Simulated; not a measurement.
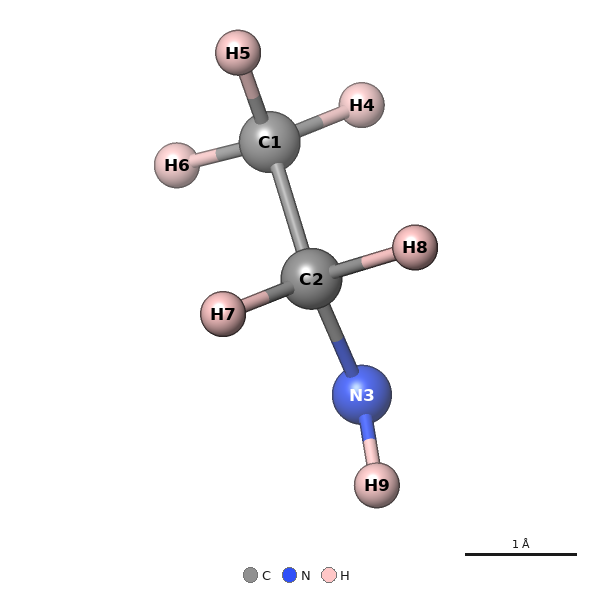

(Drawn from a calculation with the program.)

Orthographic view. Depth is shown by fading: the farther an atom, the more it takes the colour of the background. Charge 0, doublet. Geometry: relaxed with PBE0-D4/def2-TZVP with one coordinate held away from its value at the minimum.

Write a Z-matrix (Å, degrees) in the order of the atom numbers, with these reference atoms: 2 to 1; 3 to 2, 1; 4 to 1, 2, 3; 5 to 1, 4, 2; 6 to 1, 4, 5; 7 to 2, 3, 1; 8 to 2, 7, 3; 9 to 3, 2, 7.

```
C  
C    1   1.510
N    2   1.415   1   113.2
H    1   1.091   2   110.5   3   -55.5
H    1   1.092   4   108.7   2   122.3
H    1   1.093   4   107.9   5   117.3
H    2   1.101   3   112.4   1   128.1
H    2   1.272   7   102.2   3  -114.7
H    3   1.024   2   107.5   7   -46.0
```

The run behind this (9 atoms in its input) needed 9.5 s of wall time on 4 threads (processor not recorded). The program was a development build.
